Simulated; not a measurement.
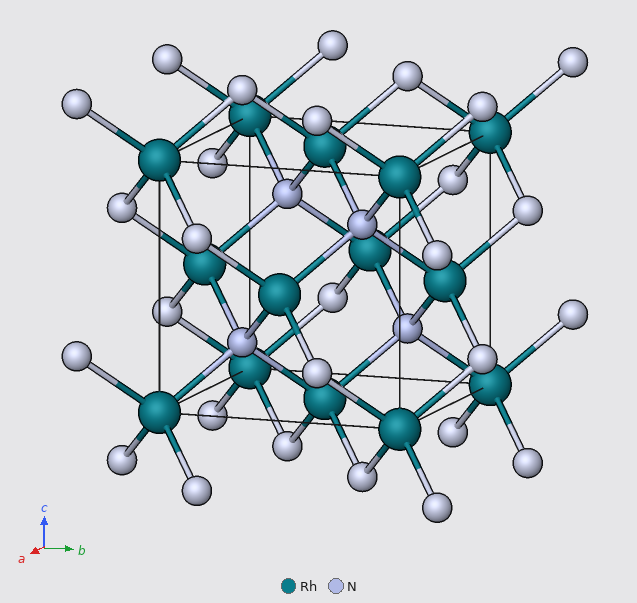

Ball-and-stick drawing of the structure, looking slightly off an axis. The conventional unit cell is outlined; an atom on or near a face, edge or corner is repeated at each equivalent position. Neighbours across the faces are drawn wherever a bond reaches them, in fainter colours.

RhN, zinc blende (sphalerite type), space group F-43m (No. 216), a = 4.599 Å, b = 4.599 Å, c = 4.599 Å, α = 90.00°, β = 90.00°, γ = 90.00°. Provenance: a structure type filled with these elements by a generator (whether the compound takes this form wasn't checked). Earlier steps of the study, as a rule a relaxation of our own, may have changed the cell and positions, so they can lie some per cent off the listed ones. A calculation with the program used it as input.

This one geometry was computed with an electronic-structure code (DFT, plane waves, PAW) at five levels of theory: PBEsol, PBE, PBE with spin-orbit coupling, r2SCAN and LDA.

Which level gives the highest pressure at this volume, and what does that say about its equilibrium volume?

Answer. Highest: PBE (0.0 GPa) and PBE with spin-orbit coupling (0.0 GPa), which points to the largest equilibrium volume. Lowest, with the smallest volume: LDA (-13.6 GPa). Levels within 0.5 GPa of each other can't be told apart.

How does the band gap change with the level of theory?

Answer. All levels give a metal.

Collect the results in a table.

Answer.
| level | cutoff (eV) | k-mesh of the run's cell | gap (eV) | pressure (GPa) |
| --- | --- | --- | --- | --- |
| PBEsol | 420 | 12×12×12 | metal | -8.4 |
| PBE | 420 | 12×12×12 | metal | 0.0 |
| PBE with spin-orbit coupling | 420 | 12×12×12 | metal | 0.0 |
| r2SCAN | 500 | 12×12×12 | metal | -3.8 |
| LDA | 420 | 12×12×12 | metal | -13.6 |

Gaps are taken on the k-mesh, the band path or extra points of each run.

Wall times with 2 atoms in the input: LDA single point, 2 s; PBEsol single point, 2.1 s; r2SCAN single point, 3.5 s; PBE single point with spin-orbit coupling, 8.8 s; PBE single point, 16 s. They ran on 2 threads of Arm Neoverse V1. Launch command: `dft run input.yaml --threads 2 --pin off --max-ram 2662MiB --backend cpu --events-out ev --progress --plain --runs-dir out`. Each time covers all that its run computed. The hosts were shared, and the program was a development build.
